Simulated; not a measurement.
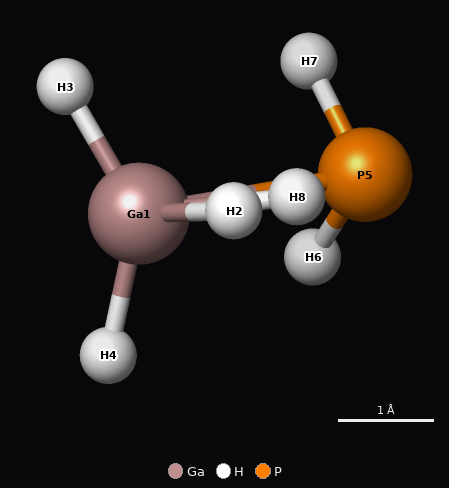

Fig. 1: The structure as given in the input (ball-and-stick view, seen at a tilt; atoms are numbered from 1 in the order of the input). Sticks mark near contacts.

# Run report: GaPH$_{6}$, molecular dynamics (part 1 of 3)

System: GaPH$_{6}$.
Method: RKS PBE0-D4/def2-SVP.

It belongs to a series of runs on one base structure; here: dynamics from the highest image of the converged band. Figures and captions count atoms from 1; the log counts them from 0 in places.

## The input
```yaml
crystal:
  periodic: [false, false, false]
  atoms:
    - { symbol: Ga, position_ang: [0.048426, -0.277896, 0.00046] }
    - { symbol: H, position_ang: [-0.068071, 0.167553, 1.655962] }
    - { symbol: H, position_ang: [1.483039, 0.042828, -0.488488] }
    - { symbol: H, position_ang: [-1.381873, -0.158569, -0.58607] }
    - { symbol: P, position_ang: [0.128804, -2.662306, 1.162836] }
    - { symbol: H, position_ang: [-0.647279, -3.000218, 0.016988] }
    - { symbol: H, position_ang: [1.3964, -2.778858, 0.523909] }
    - { symbol: H, position_ang: [-0.010143, -0.941736, 1.617803] }
basis:
  gaussian: { orbitals: def2-SVP }
hamiltonian:
  xc: pbe0
  dispersion: d4
md:
  timestep: 0.5
  n_steps: 200
  ensemble: nve
  temperature: 300.0
  initial_velocities: maxwell_boltzmann
  seed: 4923
```

Hardware: 1 thread of AMD EPYC (Zen 5), 32 GiB of memory available, shared host.

Launch command:
```bash
dft run input.yaml --threads 1 --pin off --max-ram 2048MiB --backend cpu --events-out ev --progress --plain --runs-dir out
```

## What the program printed
```
Engine: dft, x86_64-unknown-linux-gnu
Functional definition: PBE0
  parameter a = 0.25
  parameter kappa = 0.804
  parameter beta = 0.06672455060314922
  exchange = (1 - a)*pbe_x(kappa = kappa, mu = beta*pi^2/3) + a*exact_x
  correlation = pbe_c(beta = beta)
849 factors; integrals over basis functions are off by at most 3.6e-4 eV
mean field evaluation 1: about -61741.4536 eV, gradient 2.0e1 eV
mean field evaluation 2: about -61741.4800 eV, gradient 2.3e1 eV
mean field evaluation 4: about -61742.0458 eV, gradient 3.3e-1 eV
mean field evaluation 8: about -61742.0446 eV, gradient 2.4e-2 eV
mean field -61742.04458692 eV, -2268.9782883085 hartree, gradient 6.5e-5 eV, S^2 0.000000; 0 other end points of the search recorded, 0 dependent functions left out
the calculation of the forces begins
reference -61742.04461461 eV, -2268.9782893261 hartree; 26, 26 occupied and 54, 54 virtual orbitals, 849 factors
md step     0: t =     0.00 fs  T =   300.0 K  F+E_penalty+E_count = -61742.17335412 eV  E_kin = 0.232668 eV  conserved = -61741.94068613 eV  (23 SCF iters)
these checks for a lower state are left out or cut short: starts, cluster_reference, orbital_swaps, neighbouring_geometries, increment
849 factors; integrals over basis functions are off by at most 3.6e-4 eV
mean field evaluation 16: about -61742.0389 eV, gradient 2.1e-3 eV
mean field -61742.03857345 eV, -2268.9780673176 hartree, gradient 3.3e-5 eV, S^2 0.000000; 0 other end points of the search recorded, 0 dependent functions left out
the calculation of the forces begins
reference -61742.03860113 eV, -2268.9780683347 hartree; 26, 26 occupied and 54, 54 virtual orbitals, 849 factors
md step     1: t =     0.50 fs  T =   292.2 K  F+E_penalty+E_count = -61742.16719959 eV  E_kin = 0.226631 eV  conserved = -61741.94056898 eV  (23 SCF iters)
[... from here on the SCF iterations and repeated set-up lines of each step are left out, up to the last step ...]
md step     2: t =     1.00 fs  T =   270.0 K  F+E_penalty+E_count = -61742.14972738 eV  E_kin = 0.209363 eV  conserved = -61741.94036391 eV  (23 SCF iters)
md step     3: t =     1.50 fs  T =   237.1 K  F+E_penalty+E_count = -61742.12398746 eV  E_kin = 0.183877 eV  conserved = -61741.94011068 eV  (23 SCF iters)
md step     4: t =     2.00 fs  T =   198.6 K  F+E_penalty+E_count = -61742.09385557 eV  E_kin = 0.154007 eV  conserved = -61741.93984810 eV  (24 SCF iters)
md step     5: t =     2.50 fs  T =   159.7 K  F+E_penalty+E_count = -61742.06343016 eV  E_kin = 0.123825 eV  conserved = -61741.93960564 eV  (24 SCF iters)
md step     6: t =     3.00 fs  T =   125.2 K  F+E_penalty+E_count = -61742.03652018 eV  E_kin = 0.097111 eV  conserved = -61741.93940917 eV  (23 SCF iters)
md step     7: t =     3.50 fs  T =    99.2 K  F+E_penalty+E_count = -61742.01622780 eV  E_kin = 0.076951 eV  conserved = -61741.93927707 eV  (24 SCF iters)
md step     8: t =     4.00 fs  T =    84.4 K  F+E_penalty+E_count = -61742.00465173 eV  E_kin = 0.065433 eV  conserved = -61741.93921905 eV  (22 SCF iters)
md step     9: t =     4.50 fs  T =    81.9 K  F+E_penalty+E_count = -61742.00271821 eV  E_kin = 0.063481 eV  conserved = -61741.93923756 eV  (22 SCF iters)
md step    10: t =     5.00 fs  T =    91.3 K  F+E_penalty+E_count = -61742.01013925 eV  E_kin = 0.070812 eV  conserved = -61741.93932706 eV  (24 SCF iters)
md step    11: t =     5.50 fs  T =   110.9 K  F+E_penalty+E_count = -61742.02550048 eV  E_kin = 0.086026 eV  conserved = -61741.93947461 eV  (24 SCF iters)
md step    12: t =     6.00 fs  T =   137.7 K  F+E_penalty+E_count = -61742.04646944 eV  E_kin = 0.106808 eV  conserved = -61741.93966133 eV  (24 SCF iters)
md step    13: t =     6.50 fs  T =   167.9 K  F+E_penalty+E_count = -61742.07010674 eV  E_kin = 0.130243 eV  conserved = -61741.93986344 eV  (24 SCF iters)
md step    14: t =     7.00 fs  T =   197.5 K  F+E_penalty+E_count = -61742.09325593 eV  E_kin = 0.153202 eV  conserved = -61741.94005354 eV  (24 SCF iters)
md step    15: t =     7.50 fs  T =   222.8 K  F+E_penalty+E_count = -61742.11297967 eV  E_kin = 0.172774 eV  conserved = -61741.94020536 eV  (23 SCF iters)
md step    16: t =     8.00 fs  T =   240.7 K  F+E_penalty+E_count = -61742.12698463 eV  E_kin = 0.186690 eV  conserved = -61741.94029438 eV  (23 SCF iters)
md step    17: t =     8.50 fs  T =   249.7 K  F+E_penalty+E_count = -61742.13398715 eV  E_kin = 0.193678 eV  conserved = -61741.94030907 eV  (23 SCF iters)
md step    18: t =     9.00 fs  T =   249.7 K  F+E_penalty+E_count = -61742.13392488 eV  E_kin = 0.193680 eV  conserved = -61741.94024497 eV  (23 SCF iters)
md step    19: t =     9.50 fs  T =   242.3 K  F+E_penalty+E_count = -61742.12799573 eV  E_kin = 0.187883 eV  conserved = -61741.94011250 eV  (24 SCF iters)
md step    20: t =    10.00 fs  T =   230.2 K  F+E_penalty+E_count = -61742.11849105 eV  E_kin = 0.178560 eV  conserved = -61741.93993128 eV  (23 SCF iters)
md step    21: t =    10.50 fs  T =   217.6 K  F+E_penalty+E_count = -61742.10847791 eV  E_kin = 0.168752 eV  conserved = -61741.93972572 eV  (23 SCF iters)
md step    22: t =    11.00 fs  T =   208.7 K  F+E_penalty+E_count = -61742.10139671 eV  E_kin = 0.161874 eV  conserved = -61741.93952273 eV  (23 SCF iters)
md step    23: t =    11.50 fs  T =   207.9 K  F+E_penalty+E_count = -61742.10062091 eV  E_kin = 0.161268 eV  conserved = -61741.93935243 eV  (22 SCF iters)
md step    24: t =    12.00 fs  T =   218.9 K  F+E_penalty+E_count = -61742.10898220 eV  E_kin = 0.169735 eV  conserved = -61741.93924698 eV  (23 SCF iters)
md step    25: t =    12.50 fs  T =   243.7 K  F+E_penalty+E_count = -61742.12826885 eV  E_kin = 0.189030 eV  conserved = -61741.93923916 eV  (23 SCF iters)
md step    26: t =    13.00 fs  T =   282.9 K  F+E_penalty+E_count = -61742.15875043 eV  E_kin = 0.219399 eV  conserved = -61741.93935115 eV  (23 SCF iters)
md step    27: t =    13.50 fs  T =   334.3 K  F+E_penalty+E_count = -61742.19887044 eV  E_kin = 0.259284 eV  conserved = -61741.93958595 eV  (22 SCF iters)
md step    28: t =    14.00 fs  T =   393.7 K  F+E_penalty+E_count = -61742.24524196 eV  E_kin = 0.305319 eV  conserved = -61741.93992293 eV  (22 SCF iters)
md step    29: t =    14.50 fs  T =   454.7 K  F+E_penalty+E_count = -61742.29300098 eV  E_kin = 0.352678 eV  conserved = -61741.94032258 eV  (22 SCF iters, 3 dispersion substeps)
md step    30: t =    15.00 fs  T =   510.2 K  F+E_penalty+E_count = -61742.33645321 eV  E_kin = 0.395722 eV  conserved = -61741.94073150 eV  (22 SCF iters, 3 dispersion substeps)
md step    31: t =    15.50 fs  T =   552.9 K  F+E_penalty+E_count = -61742.36992899 eV  E_kin = 0.428844 eV  conserved = -61741.94108512 eV  (22 SCF iters, 3 dispersion substeps)
md step    32: t =    16.00 fs  T =   577.0 K  F+E_penalty+E_count = -61742.38881184 eV  E_kin = 0.447509 eV  conserved = -61741.94130277 eV  (22 SCF iters, 3 dispersion substeps)
md step    33: t =    16.50 fs  T =   579.5 K  F+E_penalty+E_count = -61742.39075915 eV  E_kin = 0.449463 eV  conserved = -61741.94129579 eV  (22 SCF iters, 3 dispersion substeps)
md step    34: t =    17.00 fs  T =   562.2 K  F+E_penalty+E_count = -61742.37698100 eV  E_kin = 0.435983 eV  conserved = -61741.94099780 eV  (22 SCF iters, 3 dispersion substeps)
md step    35: t =    17.50 fs  T =   532.1 K  F+E_penalty+E_count = -61742.35309286 eV  E_kin = 0.412669 eV  conserved = -61741.94042383 eV  (22 SCF iters, 3 dispersion substeps)
md step    36: t =    18.00 fs  T =   501.5 K  F+E_penalty+E_count = -61742.32869053 eV  E_kin = 0.388966 eV  conserved = -61741.93972413 eV  (23 SCF iters, 3 dispersion substeps)
md step    37: t =    18.50 fs  T =   484.5 K  F+E_penalty+E_count = -61742.31494594 eV  E_kin = 0.375783 eV  conserved = -61741.93916336 eV  (23 SCF iters, 3 dispersion substeps)
md step    38: t =    19.00 fs  T =   492.0 K  F+E_penalty+E_count = -61742.32060704 eV  E_kin = 0.381612 eV  conserved = -61741.93899482 eV  (22 SCF iters, 3 dispersion substeps)
md step    39: t =    19.50 fs  T =   527.3 K  F+E_penalty+E_count = -61742.34827073 eV  E_kin = 0.408970 eV  conserved = -61741.93930080 eV  (23 SCF iters, 3 dispersion substeps)
md step    40: t =    20.00 fs  T =   584.5 K  F+E_penalty+E_count = -61742.39323411 eV  E_kin = 0.453310 eV  conserved = -61741.93992396 eV  (23 SCF iters, 3 dispersion substeps)
md step    41: t =    20.50 fs  T =   651.4 K  F+E_penalty+E_count = -61742.44580088 eV  E_kin = 0.505228 eV  conserved = -61741.94057302 eV  (23 SCF iters, 3 dispersion substeps)
md step    42: t =    21.00 fs  T =   715.1 K  F+E_penalty+E_count = -61742.49560084 eV  E_kin = 0.554604 eV  conserved = -61741.94099654 eV  (22 SCF iters, 3 dispersion substeps)
md step    43: t =    21.50 fs  T =   766.3 K  F+E_penalty+E_count = -61742.53543438 eV  E_kin = 0.594343 eV  conserved = -61741.94109135 eV  (22 SCF iters, 3 dispersion substeps)
md step    44: t =    22.00 fs  T =   802.1 K  F+E_penalty+E_count = -61742.56297750 eV  E_kin = 0.622072 eV  conserved = -61741.94090532 eV  (23 SCF iters, 3 dispersion substeps)
md step    45: t =    22.50 fs  T =   824.8 K  F+E_penalty+E_count = -61742.58022733 eV  E_kin = 0.639656 eV  conserved = -61741.94057097 eV  (23 SCF iters, 3 dispersion substeps)
md step    46: t =    23.00 fs  T =   839.9 K  F+E_penalty+E_count = -61742.59159747 eV  E_kin = 0.651362 eV  conserved = -61741.94023591 eV  (23 SCF iters, 3 dispersion substeps)
md step    47: t =    23.50 fs  T =   853.2 K  F+E_penalty+E_count = -61742.60172543 eV  E_kin = 0.661715 eV  conserved = -61741.94001057 eV  (23 SCF iters, 3 dispersion substeps)
md step    48: t =    24.00 fs  T =   868.8 K  F+E_penalty+E_count = -61742.61377903 eV  E_kin = 0.673835 eV  conserved = -61741.93994395 eV  (23 SCF iters, 3 dispersion substeps)
md step    49: t =    24.50 fs  T =   887.9 K  F+E_penalty+E_count = -61742.62865172 eV  E_kin = 0.688625 eV  conserved = -61741.94002693 eV  (23 SCF iters, 3 dispersion substeps)
md step    50: t =    25.00 fs  T =   908.8 K  F+E_penalty+E_count = -61742.64506524 eV  E_kin = 0.704860 eV  conserved = -61741.94020528 eV  (23 SCF iters, 3 dispersion substeps)
md step    51: t =    25.50 fs  T =   928.3 K  F+E_penalty+E_count = -61742.66035259 eV  E_kin = 0.719948 eV  conserved = -61741.94040463 eV  (23 SCF iters, 3 dispersion substeps)
md step    52: t =    26.00 fs  T =   942.5 K  F+E_penalty+E_count = -61742.67154919 eV  E_kin = 0.730990 eV  conserved = -61741.94055882 eV  (23 SCF iters, 3 dispersion substeps)
md step    53: t =    26.50 fs  T =   948.7 K  F+E_penalty+E_count = -61742.67641443 eV  E_kin = 0.735793 eV  conserved = -61741.94062125 eV  (23 SCF iters, 3 dispersion substeps)
md step    54: t =    27.00 fs  T =   945.9 K  F+E_penalty+E_count = -61742.67414480 eV  E_kin = 0.733574 eV  conserved = -61741.94057100 eV  (23 SCF iters, 3 dispersion substeps)
md step    55: t =    27.50 fs  T =   935.1 K  F+E_penalty+E_count = -61742.66566519 eV  E_kin = 0.725246 eV  conserved = -61741.94041965 eV  (23 SCF iters, 3 dispersion substeps)
md step    56: t =    28.00 fs  T =   919.7 K  F+E_penalty+E_count = -61742.65346109 eV  E_kin = 0.713256 eV  conserved = -61741.94020507 eV  (22 SCF iters, 3 dispersion substeps)
md step    57: t =    28.50 fs  T =   903.9 K  F+E_penalty+E_count = -61742.64100026 eV  E_kin = 0.701016 eV  conserved = -61741.93998455 eV  (23 SCF iters, 3 dispersion substeps)
md step    58: t =    29.00 fs  T =   892.3 K  F+E_penalty+E_count = -61742.63183332 eV  E_kin = 0.692005 eV  conserved = -61741.93982866 eV  (23 SCF iters, 3 dispersion substeps)
md step    59: t =    29.50 fs  T =   888.0 K  F+E_penalty+E_count = -61742.62853468 eV  E_kin = 0.688735 eV  conserved = -61741.93980009 eV  (23 SCF iters, 3 dispersion substeps)
md step    60: t =    30.00 fs  T =   892.1 K  F+E_penalty+E_count = -61742.63178112 eV  E_kin = 0.691854 eV  conserved = -61741.93992755 eV  (22 SCF iters, 3 dispersion substeps)
md step    61: t =    30.50 fs  T =   902.2 K  F+E_penalty+E_count = -61742.63993630 eV  E_kin = 0.699749 eV  conserved = -61741.94018768 eV  (22 SCF iters, 3 dispersion substeps)
md step    62: t =    31.00 fs  T =   914.1 K  F+E_penalty+E_count = -61742.64943921 eV  E_kin = 0.708945 eV  conserved = -61741.94049467 eV  (23 SCF iters, 3 dispersion substeps)
md step    63: t =    31.50 fs  T =   922.4 K  F+E_penalty+E_count = -61742.65608815 eV  E_kin = 0.715363 eV  conserved = -61741.94072517 eV  (22 SCF iters, 3 dispersion substeps)
md step    64: t =    32.00 fs  T =   923.4 K  F+E_penalty+E_count = -61742.65688561 eV  E_kin = 0.716126 eV  conserved = -61741.94076006 eV  (23 SCF iters, 3 dispersion substeps)
md step    65: t =    32.50 fs  T =   917.0 K  F+E_penalty+E_count = -61742.65173557 eV  E_kin = 0.711182 eV  conserved = -61741.94055364 eV  (23 SCF iters, 3 dispersion substeps)
md step    66: t =    33.00 fs  T =   907.5 K  F+E_penalty+E_count = -61742.64402095 eV  E_kin = 0.703836 eV  conserved = -61741.94018480 eV  (22 SCF iters, 3 dispersion substeps)
md step    67: t =    33.50 fs  T =   902.0 K  F+E_penalty+E_count = -61742.63936340 eV  E_kin = 0.699520 eV  conserved = -61741.93984297 eV  (23 SCF iters, 3 dispersion substeps)
md step    68: t =    34.00 fs  T =   906.5 K  F+E_penalty+E_count = -61742.64280276 eV  E_kin = 0.703069 eV  conserved = -61741.93973375 eV  (22 SCF iters, 3 dispersion substeps)
md step    69: t =    34.50 fs  T =   923.0 K  F+E_penalty+E_count = -61742.65580932 eV  E_kin = 0.715862 eV  conserved = -61741.93994771 eV  (23 SCF iters, 3 dispersion substeps)
md step    70: t =    35.00 fs  T =   947.2 K  F+E_penalty+E_count = -61742.67499866 eV  E_kin = 0.734601 eV  conserved = -61741.94039804 eV  (23 SCF iters, 3 dispersion substeps)
md step    71: t =    35.50 fs  T =   970.3 K  F+E_penalty+E_count = -61742.69343162 eV  E_kin = 0.752558 eV  conserved = -61741.94087408 eV  (23 SCF iters, 3 dispersion substeps)
md step    72: t =    36.00 fs  T =   983.2 K  F+E_penalty+E_count = -61742.70367773 eV  E_kin = 0.762496 eV  conserved = -61741.94118198 eV  (23 SCF iters, 3 dispersion substeps)
md step    73: t =    36.50 fs  T =   979.3 K  F+E_penalty+E_count = -61742.70075326 eV  E_kin = 0.759523 eV  conserved = -61741.94122987 eV  (22 SCF iters, 3 dispersion substeps)
md step    74: t =    37.00 fs  T =   957.4 K  F+E_penalty+E_count = -61742.68356093 eV  E_kin = 0.742517 eV  conserved = -61741.94104379 eV  (23 SCF iters, 3 dispersion substeps)
md step    75: t =    37.50 fs  T =   920.5 K  F+E_penalty+E_count = -61742.65460317 eV  E_kin = 0.713888 eV  conserved = -61741.94071468 eV  (23 SCF iters, 3 dispersion substeps)
md step    76: t =    38.00 fs  T =   874.6 K  F+E_penalty+E_count = -61742.61867701 eV  E_kin = 0.678337 eV  conserved = -61741.94033985 eV  (23 SCF iters, 3 dispersion substeps)
md step    77: t =    38.50 fs  T =   827.0 K  F+E_penalty+E_count = -61742.58140655 eV  E_kin = 0.641416 eV  conserved = -61741.93999033 eV  (23 SCF iters, 3 dispersion substeps)
md step    78: t =    39.00 fs  T =   784.5 K  F+E_penalty+E_count = -61742.54812722 eV  E_kin = 0.608422 eV  conserved = -61741.93970516 eV  (23 SCF iters, 3 dispersion substeps)
md step    79: t =    39.50 fs  T =   752.6 K  F+E_penalty+E_count = -61742.52322192 eV  E_kin = 0.583717 eV  conserved = -61741.93950527 eV  (23 SCF iters, 3 dispersion substeps)
md step    80: t =    40.00 fs  T =   735.4 K  F+E_penalty+E_count = -61742.50976103 eV  E_kin = 0.570359 eV  conserved = -61741.93940160 eV  (23 SCF iters, 3 dispersion substeps)
md step    81: t =    40.50 fs  T =   734.8 K  F+E_penalty+E_count = -61742.50931242 eV  E_kin = 0.569915 eV  conserved = -61741.93939749 eV  (23 SCF iters, 3 dispersion substeps)
md step    82: t =    41.00 fs  T =   750.9 K  F+E_penalty+E_count = -61742.52188146 eV  E_kin = 0.582395 eV  conserved = -61741.93948679 eV  (23 SCF iters, 3 dispersion substeps)
md step    83: t =    41.50 fs  T =   781.8 K  F+E_penalty+E_count = -61742.54600650 eV  E_kin = 0.606354 eV  conserved = -61741.93965288 eV  (24 SCF iters, 3 dispersion substeps)
md step    84: t =    42.00 fs  T =   824.1 K  F+E_penalty+E_count = -61742.57901611 eV  E_kin = 0.639143 eV  conserved = -61741.93987292 eV  (23 SCF iters, 3 dispersion substeps)
md step    85: t =    42.50 fs  T =   873.3 K  F+E_penalty+E_count = -61742.61738557 eV  E_kin = 0.677261 eV  conserved = -61741.94012496 eV  (23 SCF iters, 3 dispersion substeps)
md step    86: t =    43.00 fs  T =   924.1 K  F+E_penalty+E_count = -61742.65709162 eV  E_kin = 0.716700 eV  conserved = -61741.94039150 eV  (23 SCF iters, 3 dispersion substeps)
md step    87: t =    43.50 fs  T =   971.2 K  F+E_penalty+E_count = -61742.69390281 eV  E_kin = 0.753239 eV  conserved = -61741.94066332 eV  (23 SCF iters, 3 dispersion substeps)
md step    88: t =    44.00 fs  T =  1009.2 K  F+E_penalty+E_count = -61742.72359547 eV  E_kin = 0.782668 eV  conserved = -61741.94092744 eV  (23 SCF iters, 3 dispersion substeps)
```

Run time: the PBE0-D4/def2-SVP dynamics run behind this (8 atoms in its input) needed 4.3 min (wall time) on one thread of AMD EPYC 9R45 (Zen 5). The machine was shared, and the program was a development build.
